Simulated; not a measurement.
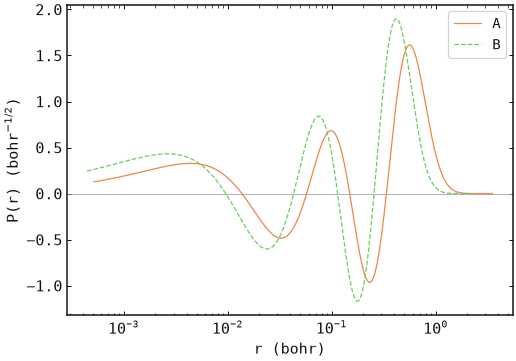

Two nuclei with the same 82 electrons, [Xe] 4f14 5d10 6s2 6p2 (6p1/2: 2), were computed: Cf¹⁶⁺; Fl³²⁺. Theory: Dirac Kohn-Sham, PBE, spin-unpolarised, spherical densities, point nucleus (computed with the in-house radial solver).

The plot shows P(r) = r R(r) of the 5s orbital in both runs (large components where relativistic).

**Which curve belongs to which run?**

A is Cf¹⁶⁺ (⟨r⟩ = 0.582 bohr, eigenvalue −717.5 eV); B is Fl³²⁺ (⟨r⟩ = 0.425 bohr, eigenvalue −1747 eV). The larger nuclear charge pulls the orbital in.

Two timed runs behind this took 0.22 s of wall time each, on one thread (processor not recorded).
